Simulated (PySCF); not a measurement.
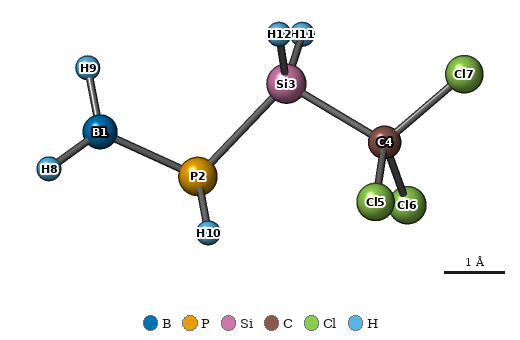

Fig. 1: The structure as given in the input (ball-and-stick view, seen at a tilt; atoms are numbered from 1 in the order of the input).

## NMR shielding calculation, with input and output: CH5BCl3PSi

- system: CH5BCl3PSi
- method: GIAO LDA/IGLO-II NMR shielding, non-relativistic, gas phase (PySCF 2.14.0)

The geometry comes from this level: GFN2-xTB. It belongs to a series of runs on one base structure; here: LDA/IGLO-II; aux def2-qzvpp-jkfit. Figures and captions count atoms from 1; the log counts them from 0 in places.

The program's output:
```
final grid: 108368 points
cycle   1  E = -2069.7371992083  dE =  3.622e-01  |g| = 6.637e-01  |ddm| = 3.109e+00
cycle   2  E = -2069.5554614659  dE =  1.817e-01  |g| = 9.617e-01  |ddm| = 1.175e+00
cycle   3  E = -2069.7546322807  dE = -1.992e-01  |g| = 4.047e-01  |ddm| = 1.060e+00
cycle   4  E = -2069.7932265616  dE = -3.859e-02  |g| = 9.691e-02  |ddm| = 3.484e-01
cycle   5  E = -2069.7954225280  dE = -2.196e-03  |g| = 3.421e-02  |ddm| = 1.132e-01
cycle   6  E = -2069.7957804131  dE = -3.579e-04  |g| = 1.694e-02  |ddm| = 5.262e-02
cycle   7  E = -2069.7958626047  dE = -8.219e-05  |g| = 3.698e-03  |ddm| = 2.077e-02
cycle   8  E = -2069.7958665666  dE = -3.962e-06  |g| = 8.228e-04  |ddm| = 5.462e-03
cycle   9  E = -2069.7958667372  dE = -1.706e-07  |g| = 2.262e-04  |ddm| = 1.062e-03
cycle  10  E = -2069.7958667502  dE = -1.306e-08  |g| = 5.770e-05  |ddm| = 3.249e-04
cycle  11  E = -2069.7958667510  dE = -7.794e-10  |g| = 1.082e-05  |ddm| = 7.516e-05
converged SCF energy = -2069.7958667510

GIAO shielding tensors (ppm)
atom      isotropic    diamagn.    paramagn.     s11        s22        s33       span
  0 B        3.972     193.113    -189.141   -110.759    -26.328    149.004    259.762
  1 P      426.515     968.270    -541.755    243.401    468.083    568.060    324.659
  2 Si     338.850     878.307    -539.457    300.737    316.682    399.131     98.395
  3 C       57.863     238.383    -180.519     35.608     67.827     70.156     34.548
  4 Cl     464.280    1144.266    -679.986    106.312    411.577    874.952    768.640
  5 Cl     466.505    1144.186    -677.680    121.870    424.803    852.843    730.973
  6 Cl     451.455    1142.716    -691.261    103.160    383.725    867.481    764.320
  7 H       22.394      28.535      -6.141     12.604     26.669     27.908     15.304
  8 H       22.711      28.812      -6.101     12.046     26.868     29.219     17.173
  9 H       27.054      30.132      -3.078     21.731     27.705     31.727      9.996
 10 H       25.757      28.240      -2.483     22.844     24.562     29.865      7.021
 11 H       25.789      28.031      -2.242     22.155     25.201     30.011      7.856
```

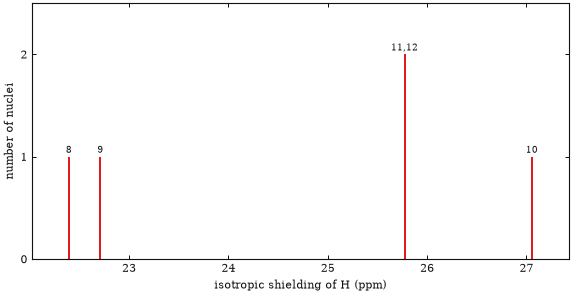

Fig. 2: Isotropic shieldings of the hydrogen nuclei in this fixed geometry, labelled by atom number; shielding grows to the right, so chemical shift grows to the left. The least shielded is H8 (22.4 ppm), the most shielded H10 (27.1 ppm).

This output came from the following input.

Input file:
```
{"job": {"kind": "nmr", "xc": "LDA", "basis": "IGLO-II", "pop": true, "scf": {"aux": "def2-qzvpp-jkfit"}}, "charge": 0, "multiplicity": 1}
B     -2.685326    -0.098811    -0.148288
P     -0.972291    -0.290973    -0.761352
Si     0.315758     0.672744     0.751894
C      2.066927    -0.118661     0.477156
Cl     2.041576    -1.837191     0.922356
Cl     2.564081     0.024184    -1.214085
Cl     3.255006     0.707187     1.495777
H     -3.458856    -0.967500    -0.238822
H     -3.019524     0.961061     0.215944
H     -0.681634    -1.633749    -0.609525
H      0.475759     2.087404     0.420356
H      0.099723     0.493619     2.192001
```

The first line tells a small driver script what to run in PySCF; the rest is the geometry in Å.

Launched with:
```bash
OMP_NUM_THREADS=1 python <driver script> task.json out
```

Results in brief:

```json
{"quantity": "outcome", "value": "converged"}
{"quantity": "total energy", "value": "−2069.795867 hartree"}
{"quantity": "HOMO", "value": "−6.85 eV"}
{"quantity": "LUMO", "value": "−3.09 eV"}
{"quantity": "dipole moment", "value": "0.57 D"}
{"quantity": "isotropic shielding, B", "value": "4.0 ppm"}
{"quantity": "isotropic shielding, P", "value": "426.5 ppm"}
{"quantity": "isotropic shielding, Si", "value": "338.9 ppm"}
{"quantity": "isotropic shielding, C", "value": "57.9 ppm"}
{"quantity": "isotropic shielding, Cl", "value": "451.5 to 466.5 ppm"}
{"quantity": "hardware", "value": "1 CPU thread, shared host"}
{"quantity": "wall time", "value": "82 s"}
{"quantity": "peak memory", "value": "0.86 GiB"}
```

Settings chosen away from the usual ones: LDA/IGLO-II; aux def2-qzvpp-jkfit.
